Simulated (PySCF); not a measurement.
**Run report: C2H5AlClN, property calculation**

C2H5AlClN, SMILES CC#[N+][AlH2-][Cl], computed with r2SCAN/def2-SVP, RKS (PySCF 2.14.0).

The geometry comes from this level: GFN2-xTB.

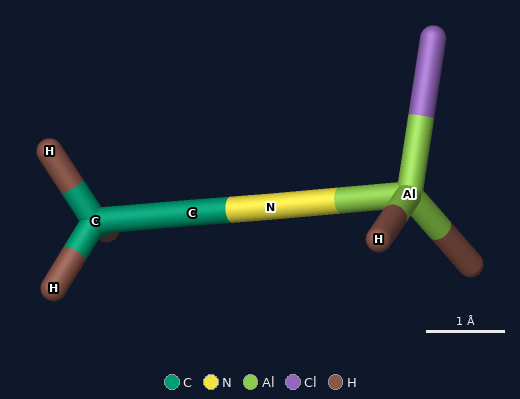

**Figure 1.** The input geometry (stick view, seen at a tilt). Sticks mark near contacts.

**Results in brief**

- outcome: converged
- total energy: −836.205564 hartree
- basis functions: 103
- HOMO: −6.08 eV
- LUMO: −1.78 eV
- dipole moment: 8.75 D
- hardware: 1 thread of Arm Neoverse V2, 24 GiB of memory available, shared host
- wall time: 77 s
- peak memory: 0.57 GiB

**Input (input.py)**
```python
import numpy
from pyscf import gto, scf, dft, lo

mol = gto.M(
    atom=[
    ('C', (-1.465550, -1.638330, 0.033770)),
    ('C', (-0.503410, -0.591300, 0.040250)),
    ('N', (0.273650, 0.249870, 0.051560)),
    ('Al', (1.637520, 1.719820, 0.025450)),
    ('Cl', (0.787220, 3.010120, -1.310350)),
    ('H', (-1.446980, -2.155540, 0.993130)),
    ('H', (-1.229830, -2.343300, -0.763550)),
    ('H', (-2.457610, -1.219080, -0.134760)),
    ('H', (1.564790, 2.096020, 1.526760)),
    ('H', (2.840200, 0.871720, -0.462260)),
],
    charge=0,
    spin=0,
    verbose=3,
    max_memory=1860,
    basis='def2-svp',
)

mf = dft.RKS(mol, xc='r2scan')
mf.conv_tol = 1e-10
mf.grids.level = 6
mf.kernel()
if not mf.converged:
    mf = mf.newton().run(mf.mo_coeff, mf.mo_occ)

e_final = mf.e_tot
print('E(%s) = %.9f' % ('R2SCAN', e_final))
mf.analyze()
quad = mf.quad_moment()
occ = mf.mo_coeff[:, mf.mo_occ > 0]
iaos = lo.vec_lowdin(lo.iao.iao(mol, occ), mf.get_ovlp())
c = iaos.T @ mf.get_ovlp() @ occ
pop_iao, q_iao = scf.hf.mulliken_pop(lo.iao.reference_mol(mol), (c * mf.mo_occ[mf.mo_occ > 0]) @ c.T, numpy.eye(c.shape[0]), verbose=0)
print('IAO charges', numpy.round(q_iao, 4))
```

Run as:
```bash
OMP_NUM_THREADS=1 python input.py
```

**What the program printed**
```
converged SCF energy = -836.205563904753
E(R2SCAN) = -836.205563905
**** MO energy ****
MO #1   energy= -101.109390260071  occ= 2
MO #2   energy= -55.7149034108989  occ= 2
MO #3   energy= -14.2439748684894  occ= 2
MO #4   energy= -10.1717885128179  occ= 2
MO #5   energy= -10.1458622511847  occ= 2
MO #6   energy= -9.31234885552002  occ= 2
MO #7   energy= -7.05871000230841  occ= 2
MO #8   energy= -7.05506926016035  occ= 2
MO #9   energy= -7.05471974979913  occ= 2
MO #10  energy= -4.03213307318411  occ= 2
MO #11  energy= -2.57564638208866  occ= 2
MO #12  energy= -2.57177010537973  occ= 2
MO #13  energy= -2.56823174995253  occ= 2
MO #14  energy= -0.944909786225293 occ= 2
MO #15  energy= -0.79909087974099  occ= 2
MO #16  energy= -0.730789416857248 occ= 2
MO #17  energy= -0.5452740909802   occ= 2
MO #18  energy= -0.488536755454431 occ= 2
MO #19  energy= -0.488250363020506 occ= 2
MO #20  energy= -0.483860243569371 occ= 2
MO #21  energy= -0.382603782789979 occ= 2
MO #22  energy= -0.382183412472589 occ= 2
MO #23  energy= -0.341255904847171 occ= 2
MO #24  energy= -0.278884169066714 occ= 2
MO #25  energy= -0.275567471780081 occ= 2
MO #26  energy= -0.259980810176331 occ= 2
MO #27  energy= -0.223310497978173 occ= 2
MO #28  energy= -0.0655194133312565 occ= 0
MO #29  energy= -0.0626391655538975 occ= 0
MO #30  energy= 0.0232312760417659 occ= 0
MO #31  energy= 0.0522581978770269 occ= 0
MO #32  energy= 0.0833529577771261 occ= 0
MO #33  energy= 0.102336485211256  occ= 0
MO #34  energy= 0.103325113577376  occ= 0
MO #35  energy= 0.113441436197643  occ= 0
MO #36  energy= 0.132452367419407  occ= 0
MO #37  energy= 0.146744031669507  occ= 0
MO #38  energy= 0.169098349982944  occ= 0
MO #39  energy= 0.229011326145335  occ= 0
MO #40  energy= 0.301080052874456  occ= 0
MO #41  energy= 0.325879267143045  occ= 0
MO #42  energy= 0.333534197515425  occ= 0
MO #43  energy= 0.396203697061771  occ= 0
MO #44  energy= 0.39878886094526   occ= 0
MO #45  energy= 0.440383195164568  occ= 0
MO #46  energy= 0.443603229589412  occ= 0
MO #47  energy= 0.475072043393482  occ= 0
MO #48  energy= 0.493116822130381  occ= 0
MO #49  energy= 0.52937582882466   occ= 0
MO #50  energy= 0.533771752774647  occ= 0
MO #51  energy= 0.563583906305741  occ= 0
MO #52  energy= 0.586966243385889  occ= 0
MO #53  energy= 0.62101331790677   occ= 0
MO #54  energy= 0.623141304839982  occ= 0
MO #55  energy= 0.623274327282938  occ= 0
MO #56  energy= 0.66367472339076   occ= 0
MO #57  energy= 0.72062268977962   occ= 0
MO #58  energy= 0.769672008880362  occ= 0
MO #59  energy= 0.782804300571527  occ= 0
MO #60  energy= 0.819732899704328  occ= 0
MO #61  energy= 0.822150369014489  occ= 0
MO #62  energy= 0.842530718775647  occ= 0
MO #63  energy= 0.88594411593511   occ= 0
MO #64  energy= 0.897552984118207  occ= 0
MO #65  energy= 0.934004004548696  occ= 0
MO #66  energy= 0.964904950902947  occ= 0
MO #67  energy= 0.994555487571152  occ= 0
MO #68  energy= 1.02835703332368   occ= 0
MO #69  energy= 1.03949470501141   occ= 0
MO #70  energy= 1.04649510728361   occ= 0
MO #71  energy= 1.06987860966219   occ= 0
MO #72  energy= 1.16695599055786   occ= 0
MO #73  energy= 1.17851320217968   occ= 0
MO #74  energy= 1.35745532245275   occ= 0
MO #75  energy= 1.41734797447603   occ= 0
MO #76  energy= 1.45011563335267   occ= 0
MO #77  energy= 1.50233879834797   occ= 0
MO #78  energy= 1.50715040184722   occ= 0
MO #79  energy= 1.55043783053873   occ= 0
MO #80  energy= 1.56097293212494   occ= 0
MO #81  energy= 1.58618761858333   occ= 0
MO #82  energy= 1.66058609200259   occ= 0
MO #83  energy= 1.66411380812728   occ= 0
MO #84  energy= 1.73949946180157   occ= 0
MO #85  energy= 1.74324356995661   occ= 0
MO #86  energy= 1.74525133247227   occ= 0
MO #87  energy= 1.88234401585306   occ= 0
MO #88  energy= 2.02435863331685   occ= 0
MO #89  energy= 2.02588811247526   occ= 0
MO #90  energy= 2.07644657817712   occ= 0
MO #91  energy= 2.15703940220997   occ= 0
MO #92  energy= 2.18840724040544   occ= 0
MO #93  energy= 2.20302273508546   occ= 0
MO #94  energy= 2.27148852826166   occ= 0
MO #95  energy= 2.39081039692112   occ= 0
MO #96  energy= 2.39505185216553   occ= 0
MO #97  energy= 2.63776092694357   occ= 0
MO #98  energy= 2.82533712978077   occ= 0
MO #99  energy= 2.82703237609043   occ= 0
MO #100 energy= 2.97866168989513   occ= 0
MO #101 energy= 3.08493163581367   occ= 0
MO #102 energy= 3.08582968787779   occ= 0
MO #103 energy= 3.50238495202689   occ= 0
 ** Mulliken atomic charges  **
charge of    0C =     -0.32480
charge of    1C =      0.23374
charge of    2N =     -0.12336
charge of    3Al =      0.46276
charge of    4Cl =     -0.35208
charge of    5H =      0.16647
charge of    6H =      0.16626
charge of    7H =      0.16722
charge of    8H =     -0.19825
charge of    9H =     -0.19796
Dipole moment(X, Y, Z, Debye): -5.36243, -6.88704,  0.66691
Traceless quadrupole moment (Debye*A):

IAO charges [-0.4587  0.2631 -0.17    0.6582 -0.3967  0.2074  0.2073  0.2084 -0.2598
 -0.2593]
```

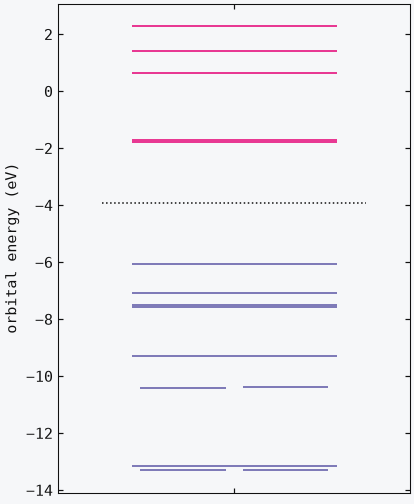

**Figure 2.** Orbital energies near the frontier; the dotted line parts filled from empty levels, and levels within 0.02 eV of each other stand side by side. Highest filled −6.08 eV, lowest empty −1.78 eV, 4.30 eV apart.
